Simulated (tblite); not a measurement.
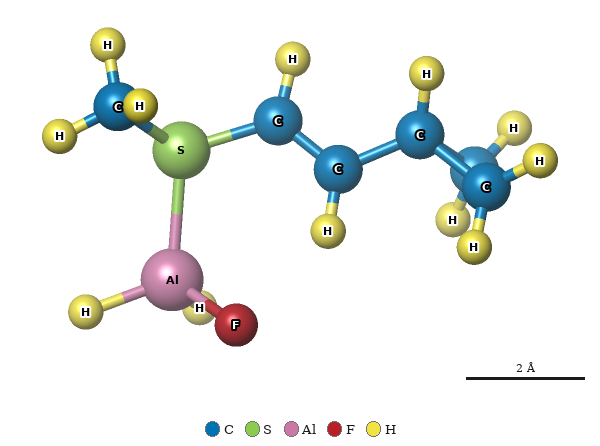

Figure 1. The starting structure (ball-and-stick view, seen at a tilt). Sticks mark near contacts. Bond lengths as drawn: Al–F 1.80 Å, Al–H 1.59 to 1.60 Å, Al–S 2.21 Å, C–C 1.34 to 1.52 Å, C–H 1.08 to 1.11 Å and C–S 1.72 to 1.77 Å.

Geometry relaxation, with input and output: C6H12AlFS

The run: geometry relaxation of C6H12AlFS. Method and program: GFN2-xTB geometry optimisation, gas phase (tblite 0.8.0).

It belongs to a series of runs on one base structure; here: H on C replaced by cPr.

### Log
```
step      E/eV     max force
  0    -762.69823    4.538
  1    -763.21726    3.125
  2    -763.59541    1.473
  3    -763.68084    0.957
  4    -763.75482    0.450
  5    -763.78327    0.433
  6    -763.81223    0.370
  7    -763.82693    0.294
  8    -763.84123    0.246
  9    -763.85385    0.265
 10    -763.86615    0.290
 11    -763.87654    0.251
 12    -763.88633    0.240
 13    -763.89540    0.252
 14    -763.90320    0.222
 15    -763.90956    0.151
 16    -763.91507    0.169
 17    -763.92076    0.163
 18    -763.92659    0.170
 19    -763.93130    0.160
 20    -763.93495    0.152
 21    -763.93892    0.166
 22    -763.94424    0.212
 23    -763.95068    0.243
 24    -763.95693    0.215
 25    -763.96192    0.168
 26    -763.96601    0.162
 27    -763.97050    0.218
 28    -763.97578    0.240
 29    -763.98101    0.187
 30    -763.98569    0.192
 31    -763.99011    0.196
 32    -763.99461    0.205
 33    -763.99966    0.216
 34    -764.00566    0.228
 35    -764.01282    0.236
 36    -764.02127    0.251
 37    -764.03102    0.307
 38    -764.04160    0.281
 39    -764.05066    0.308
 40    -764.06148    0.381
 41    -764.07223    0.272
 42    -764.08512    0.219
 43    -764.09153    0.195
 44    -764.09983    0.163
 45    -764.10474    0.199
 46    -764.10984    0.156
 47    -764.11394    0.149
 48    -764.11707    0.141
 49    -764.11949    0.130
 50    -764.12133    0.112
 51    -764.12296    0.077
 52    -764.12435    0.081
 53    -764.12536    0.093
 54    -764.12628    0.082
 55    -764.12731    0.071
 56    -764.12844    0.071
 57    -764.12946    0.080
 58    -764.13021    0.067
 59    -764.13074    0.052
 60    -764.13123    0.054
 61    -764.13171    0.056
 62    -764.13213    0.050
 63    -764.13248    0.044
 64    -764.13286    0.047
 65    -764.13343    0.050
 66    -764.13425    0.072
 67    -764.13520    0.072
 68    -764.13607    0.068
 69    -764.13679    0.061
 70    -764.13746    0.072
 71    -764.13808    0.070
 72    -764.13859    0.050
 73    -764.13903    0.053
 74    -764.13956    0.056
 75    -764.14037    0.087
 76    -764.14153    0.105
 77    -764.14282    0.096
 78    -764.14394    0.081
 79    -764.14485    0.077
 80    -764.14563    0.076
 81    -764.14627    0.065
 82    -764.14671    0.045
 83    -764.14708    0.038
 84    -764.14749    0.051
 85    -764.14794    0.044
 86    -764.14830    0.044
 87    -764.14856    0.044
 88    -764.14882    0.043
 89    -764.14920    0.058
 90    -764.14965    0.057
 91    -764.15002    0.042
 92    -764.15025    0.036
 93    -764.15042    0.032
 94    -764.15064    0.046
 95    -764.15093    0.046
 96    -764.15121    0.033
 97    -764.15145    0.029
 98    -764.15171    0.047
 99    -764.15210    0.063
100    -764.15262    0.069
101    -764.15318    0.044
102    -764.15362    0.047
103    -764.15397    0.039
104    -764.15432    0.040
105    -764.15482    0.041
106    -764.15537    0.036
107    -764.15591    0.052
108    -764.15635    0.041
109    -764.15672    0.036
110    -764.15698    0.035
111    -764.15730    0.042
112    -764.15783    0.059
113    -764.15852    0.074
114    -764.15933    0.072
115    -764.16018    0.055
116    -764.16099    0.051
117    -764.16154    0.057
118    -764.16180    0.055
119    -764.16212    0.048
120    -764.16241    0.040
121    -764.16274    0.035
122    -764.16324    0.044
123    -764.16355    0.055
124    -764.16385    0.054
125    -764.16408    0.044
126    -764.16429    0.026
127    -764.16446    0.025
128    -764.16460    0.023
129    -764.16472    0.024
130    -764.16487    0.027
131    -764.16502    0.026
132    -764.16518    0.029
133    -764.16533    0.030
134    -764.16548    0.027
135    -764.16563    0.022
136    -764.16576    0.025
137    -764.16587    0.030
138    -764.16598    0.042
139    -764.16610    0.037
140    -764.16625    0.035
141    -764.16649    0.043
142    -764.16684    0.040
143    -764.16713    0.045
144    -764.16738    0.030
145    -764.16757    0.025
146    -764.16774    0.030
147    -764.16793    0.035
148    -764.16810    0.029
149    -764.16823    0.029
150    -764.16834    0.025
151    -764.16848    0.030
152    -764.16866    0.040
153    -764.16888    0.035
154    -764.16910    0.035
155    -764.16926    0.029
156    -764.16941    0.027
157    -764.16953    0.025
158    -764.16964    0.031
159    -764.16975    0.028
160    -764.16988    0.027
161    -764.16999    0.023
162    -764.17007    0.018
163    -764.17011    0.012
164    -764.17014    0.012
165    -764.17018    0.012
166    -764.17021    0.017
167    -764.17025    0.016
168    -764.17028    0.010
```

### Trajectory as extended XYZ (Å, eV, eV/Å), 5 of the 169 frames kept, from step=0 to step=168
```
21
Properties=species:S:1:pos:R:3:forces:R:3 step=0 energy=-762.69823
C     3.1444   -1.3571    0.3055    1.1190  -1.6840   0.5390
S     2.0156   -0.2407   -0.4807    0.6940   0.3780  -1.6300
C     0.3744   -0.7618   -0.4814   -1.5420  -0.8200   0.5880
C    -0.6290   -0.0896    0.0939   -0.4620  -1.2980   0.0580
C    -2.0186   -0.6734    0.0098    0.6070   1.2260   0.5210
C    -3.1175   -0.0121    0.8010   -0.7800   0.4920  -0.1560
C    -2.9914    0.2651   -0.6830   -0.5110  -0.5340   0.1880
Al    2.1901    1.8603    0.1862   -0.6370   3.8440   2.3270
F     1.1645    2.1340    1.6381    0.9400  -0.6520  -1.4350
H     4.1405   -0.8839    0.4575   -0.8440   0.0690  -0.2350
H     2.8109   -1.7427    1.2735   -0.1190   0.2170  -0.1500
H     3.2895   -2.2179   -0.3759   -0.0170   0.3280   0.3390
H     0.1053   -1.6824   -0.9971    0.5160   0.0750  -0.0100
H    -0.4387    0.8281    0.6351   -0.2870  -0.0260  -0.0890
H    -2.1306   -1.7522   -0.0850    0.3300   0.3480  -0.3990
H    -4.0194   -0.5962    1.0838    1.0080   0.2930  -0.0250
H    -2.8867    0.8077    1.5061   -0.0950  -0.6640  -0.5720
H    -2.6458    1.2615   -0.9624   -0.0760  -0.5750  -0.1220
H    -3.6995   -0.2372   -1.3686    0.4050   0.6870   0.4790
H     1.6571    2.8256   -0.9749   -0.0360  -0.8560   0.0150
H     3.6760    2.2818    0.5726   -0.2140  -0.8460  -0.2300
21
Properties=species:S:1:pos:R:3:forces:R:3 step=42 energy=-764.08512
C     3.0239   -1.2271    0.3827   -0.0690   0.0170  -0.0720
S     2.0750   -0.2104   -0.8129    0.0730  -0.1160   0.0510
C     0.4549   -0.8794   -0.5394   -0.0920   0.0660   0.0800
C    -0.6063   -0.1103   -0.3298   -0.0600   0.0280   0.0810
C    -1.9767   -0.6035   -0.1743   -0.0830  -0.0060  -0.0360
C    -2.9103    0.0262    0.8324   -0.0630   0.0210  -0.0300
C    -3.1188    0.2803   -0.6245   -0.0390   0.0540   0.1010
Al    2.1388    1.9675    0.4159    0.0750   0.0070   0.0010
F     1.3622    1.5753    1.8260   -0.0170  -0.1080  -0.0160
H     3.9876   -0.7485    0.5440   -0.1050   0.0670  -0.0280
H     2.4614   -1.2719    1.3115    0.0860  -0.0220   0.0000
H     3.1771   -2.2206   -0.0377   -0.0840   0.1160   0.0410
H     0.3946   -1.9552   -0.6062    0.0580  -0.0070  -0.0360
H    -0.4806    0.9629   -0.2588    0.0700   0.0960  -0.0170
H    -2.0853   -1.6717   -0.3026   -0.0050  -0.0680  -0.1130
H    -3.6008   -0.6399    1.3342    0.0870   0.0750  -0.0180
H    -2.5421    0.8235    1.4603    0.0350  -0.0100  -0.0730
H    -2.8603    1.2609   -1.0017   -0.0040  -0.0910   0.0070
H    -3.9771   -0.1576   -1.1210    0.2010  -0.0390   0.0770
H     1.3808    2.8769   -0.5761   -0.0160  -0.0890  -0.0180
H     3.6929    1.9395    0.4321   -0.0480   0.0100   0.0170
21
Properties=species:S:1:pos:R:3:forces:R:3 step=84 energy=-764.14749
C     3.0268   -1.1520    0.3711   -0.0090   0.0220  -0.0290
S     2.0948   -0.2543   -0.9120    0.0230  -0.0010   0.0220
C     0.4754   -0.9008   -0.5977   -0.0130   0.0190  -0.0140
C    -0.5710   -0.1064   -0.4203   -0.0370   0.0250   0.0250
C    -1.9364   -0.5755   -0.1904   -0.0190   0.0040  -0.0260
C    -2.7836    0.1381    0.8376    0.0170  -0.0040   0.0000
C    -3.0937    0.2983   -0.6104    0.0050  -0.0150   0.0050
Al    1.9643    1.8032    0.4914    0.0040   0.0130  -0.0030
F     1.2050    1.1485    1.8138   -0.0120  -0.0060   0.0010
H     4.0099   -0.6929    0.4210    0.0150  -0.0160   0.0080
H     2.5171   -1.0487    1.3255    0.0250   0.0000   0.0110
H     3.1113   -2.1959    0.0857   -0.0040  -0.0060  -0.0060
H     0.4112   -1.9776   -0.6196    0.0230  -0.0250   0.0090
H    -0.4193    0.9693   -0.4196   -0.0320  -0.0180  -0.0110
H    -2.0663   -1.6486   -0.2749    0.0000   0.0330   0.0000
H    -3.4309   -0.4694    1.4515   -0.0150   0.0260  -0.0160
H    -2.3375    0.9707    1.3596    0.0100  -0.0150  -0.0040
H    -2.8660    1.2450   -1.0773    0.0100  -0.0350   0.0050
H    -3.9654   -0.1904   -1.0180   -0.0050   0.0040   0.0170
H     1.1446    2.7105   -0.4543    0.0180  -0.0050   0.0090
H     3.5008    1.9459    0.5917   -0.0040   0.0000   0.0000
21
Properties=species:S:1:pos:R:3:forces:R:3 step=126 energy=-764.16429
C     3.1071   -1.1449    0.2859   -0.0110  -0.0080  -0.0050
S     2.0941   -0.2122   -0.9031    0.0140   0.0120  -0.0110
C     0.4911   -0.8667   -0.5315   -0.0060  -0.0240   0.0060
C    -0.5874   -0.0944   -0.5019    0.0020  -0.0190   0.0040
C    -1.9406   -0.5691   -0.2108   -0.0090   0.0020   0.0020
C    -2.7438    0.2117    0.8053    0.0050  -0.0160   0.0100
C    -3.1216    0.2651   -0.6340    0.0040  -0.0020  -0.0130
Al    1.8645    1.7501    0.6237   -0.0050  -0.0090   0.0080
F     1.0108    1.0370    1.8543    0.0050  -0.0050   0.0010
H     4.1417   -0.8781    0.0933   -0.0030   0.0040  -0.0040
H     2.8361   -0.8698    1.3049   -0.0020  -0.0010  -0.0200
H     2.9606   -2.2074    0.1140   -0.0140   0.0130   0.0180
H     0.4663   -1.9368   -0.3880    0.0080   0.0180  -0.0050
H    -0.4728    0.9732   -0.6615   -0.0160  -0.0100   0.0030
H    -2.0593   -1.6457   -0.2128    0.0140   0.0060   0.0090
H    -3.3643   -0.3482    1.4868   -0.0120  -0.0010   0.0130
H    -2.2691    1.0730    1.2483   -0.0040   0.0170   0.0010
H    -2.9226    1.1731   -1.1814   -0.0050   0.0060  -0.0100
H    -4.0133   -0.2529   -0.9524    0.0070   0.0020  -0.0140
H     1.1246    2.7058   -0.3376    0.0160   0.0010   0.0110
H     3.3891    1.8539    0.8528    0.0100   0.0130  -0.0050
21
Properties=species:S:1:pos:R:3:forces:R:3 step=168 energy=-764.17028
C     3.1170   -1.1354    0.2370   -0.0050  -0.0020  -0.0030
S     2.0800   -0.1757   -0.9072    0.0070   0.0040  -0.0030
C     0.4846   -0.8368   -0.5134    0.0000  -0.0060   0.0010
C    -0.5970   -0.0718   -0.4431    0.0030  -0.0010   0.0050
C    -1.9443   -0.5663   -0.1599   -0.0010   0.0000   0.0040
C    -2.8151    0.2442    0.7716    0.0010  -0.0010   0.0000
C    -3.1320    0.2014   -0.6832   -0.0010   0.0000  -0.0030
Al    1.9236    1.7398    0.6838    0.0040   0.0030   0.0090
F     1.1021    0.9883    1.9133    0.0040  -0.0010  -0.0020
H     4.1466   -0.9965   -0.0780   -0.0020   0.0000   0.0010
H     2.9863   -0.7681    1.2554    0.0010  -0.0060  -0.0020
H     2.8427   -2.1833    0.1648    0.0030  -0.0010  -0.0030
H     0.4652   -1.9105   -0.4023   -0.0010   0.0040   0.0070
H    -0.4948    1.0001   -0.5766   -0.0010   0.0000  -0.0010
H    -2.0311   -1.6444   -0.1059    0.0040  -0.0020   0.0020
H    -3.4483   -0.2940    1.4596    0.0010   0.0010  -0.0020
H    -2.3916    1.1487    1.1801   -0.0030   0.0010  -0.0020
H    -2.9380    1.0819   -1.2760    0.0010   0.0020  -0.0030
H    -3.9887   -0.3666   -1.0116   -0.0050   0.0020  -0.0010
H     1.1662    2.7338   -0.2204   -0.0050  -0.0010  -0.0010
H     3.4574    1.8283    0.8663   -0.0070   0.0020  -0.0030
```

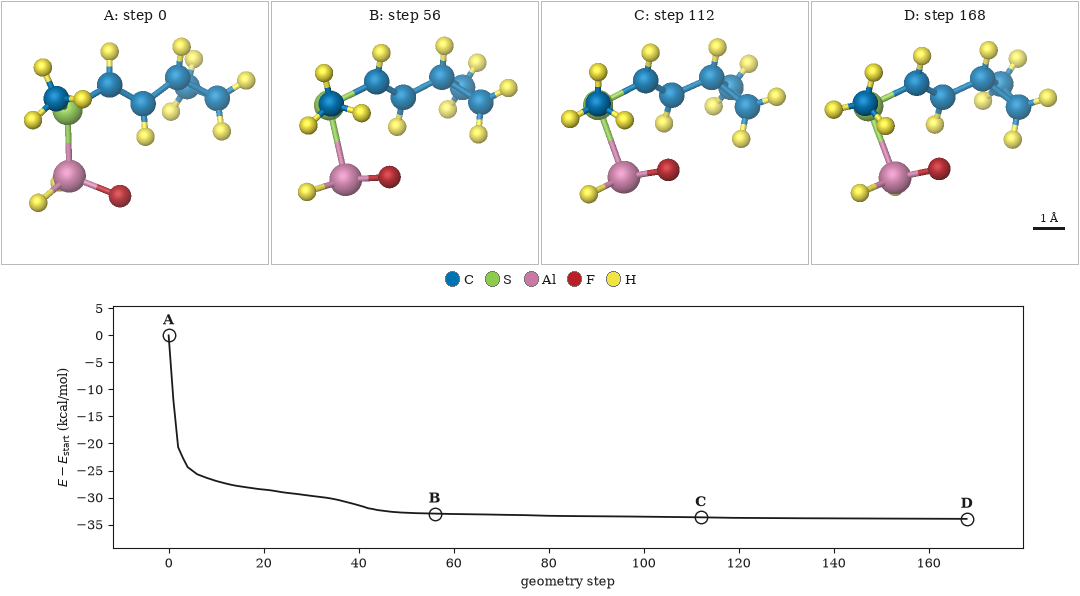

Figure 2. Frames of the relaxation (ball-and-stick view, seen at a tilt) above the curves, on which the letters mark them (steps are counted from 0).

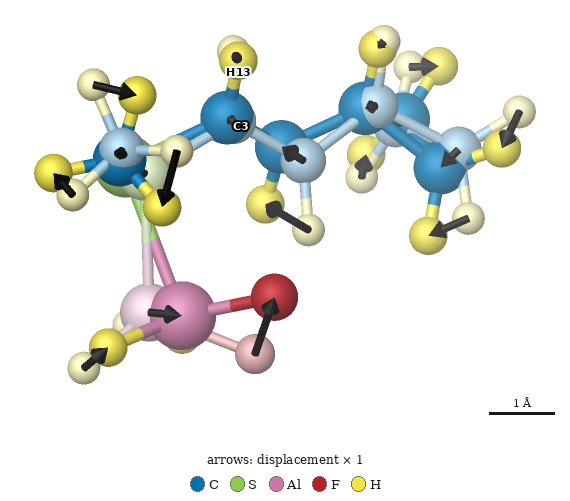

Figure 3. Start (faint) and end (solid) with the displacements as black arrows, at true length (ball-and-stick view, seen at a tilt). The two geometries are laid on each other by the best rigid fit. H14 moves most after the best rigid fit: 1.23 Å. Largest moves by element: H 1.23 Å, F 1.18 Å, Al 0.57 Å, C 0.54 Å, S 0.43 Å. Distances before and after: S2–Al8 2.211 → 2.495 Å, Al8–F9 1.799 → 1.659 Å, Al8–H20 1.601 → 1.542 Å, S2–C3 1.722 → 1.771 Å. Among the angles that change: C1–S2–Al8 114.5° → 92.3°, S2–Al8–H21 113.5° → 93.3°, C3–S2–Al8 111.3° → 95.1°. The energy falls by 33.9 kcal/mol in 168 geometry steps. The largest force component goes from 3.8 to 0.009 eV/Å. (Atoms are counted from 1 in the order of the input.)

The run was set up as follows.

### The input
```
{"job": {"kind": "relax", "xc": "GFN2-xTB", "basis": "xTB"}, "charge": 0, "multiplicity": 1}
C      3.144400    -1.357100     0.305500
S      2.015600    -0.240700    -0.480700
C      0.374400    -0.761800    -0.481400
C     -0.629000    -0.089600     0.093900
C     -2.018600    -0.673400     0.009800
C     -3.117500    -0.012100     0.801000
C     -2.991400     0.265100    -0.683000
Al     2.190100     1.860300     0.186200
F      1.164500     2.134000     1.638100
H      4.140500    -0.883900     0.457500
H      2.810900    -1.742700     1.273500
H      3.289500    -2.217900    -0.375900
H      0.105300    -1.682400    -0.997100
H     -0.438700     0.828100     0.635100
H     -2.130600    -1.752200    -0.085000
H     -4.019400    -0.596200     1.083800
H     -2.886700     0.807700     1.506100
H     -2.645800     1.261500    -0.962400
H     -3.699500    -0.237200    -1.368600
H      1.657100     2.825600    -0.974900
H      3.676000     2.281800     0.572600
```

The first line tells a small driver script what to run in tblite; the rest is the geometry in Å.

Launched with:
```bash
OMP_NUM_THREADS=1 python <driver script> task.json out
```

### Summary

```json
{"quantity": "outcome", "value": "converged"}
{"quantity": "total energy", "value": "−764.1703 eV"}
{"quantity": "hardware", "value": "1 CPU thread, shared host"}
{"quantity": "wall time", "value": "2.9 s"}
{"quantity": "peak memory", "value": "0.18 GiB"}
```

Hardware: one thread of Arm Neoverse N1. The machine was shared with other jobs.
